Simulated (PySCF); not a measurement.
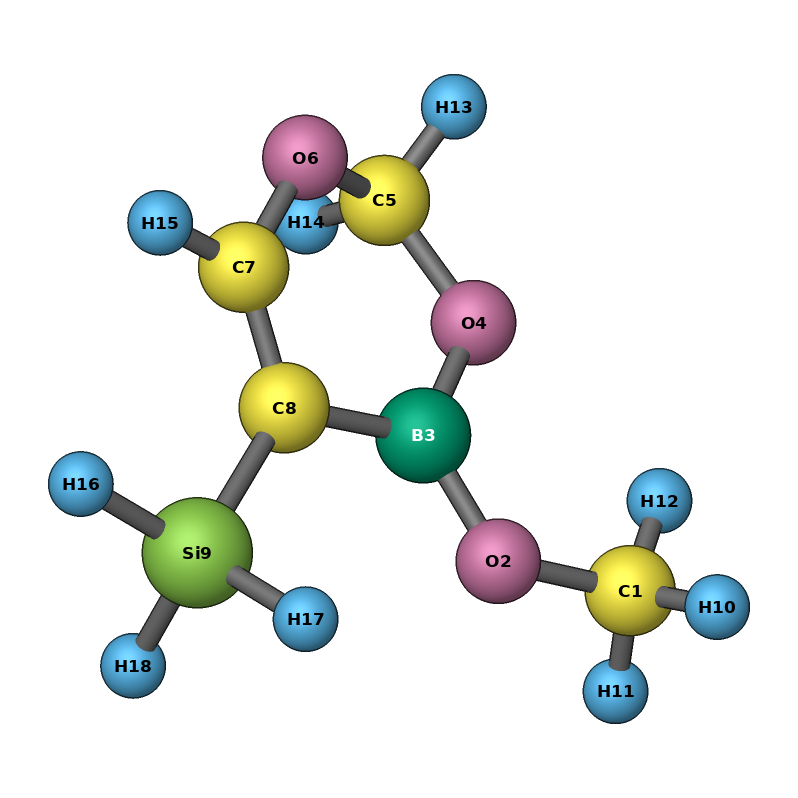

Computed geometry: GFN2-xTB optimisation. No frequency run is at hand to confirm it as a minimum. Level of theory: GIAO PBE0/pcSseg-1 NMR shielding, non-relativistic, gas phase (PySCF 2.14.0). Principal shieldings σ11 ≤ σ22 ≤ σ33, span Ω = σ33 − σ11, skew κ = 3(σiso − σ22)/Ω.

Give the shielding tensors of the Si atoms.

```json
{"atom": "Si9", "σ11": "396.6", "σ22": "413.4", "σ33": "465.4", "σiso": "425.1", "Ω": "68.8", "κ": "0.51"}
```

Shieldings and span in ppm.

The geometry is semi-empirical. Around B, Si such bond lengths and angles can be off by a tenth of an ångström or more and by several degrees, and values that hang on the shape move with them.

The PBE0/pcSseg-1 NMR shielding run behind this (18 atoms in its input) took 66 s of wall time on one thread of Arm Neoverse N1, with a peak memory of 0.93 GiB. The host was shared, so the time is rough.
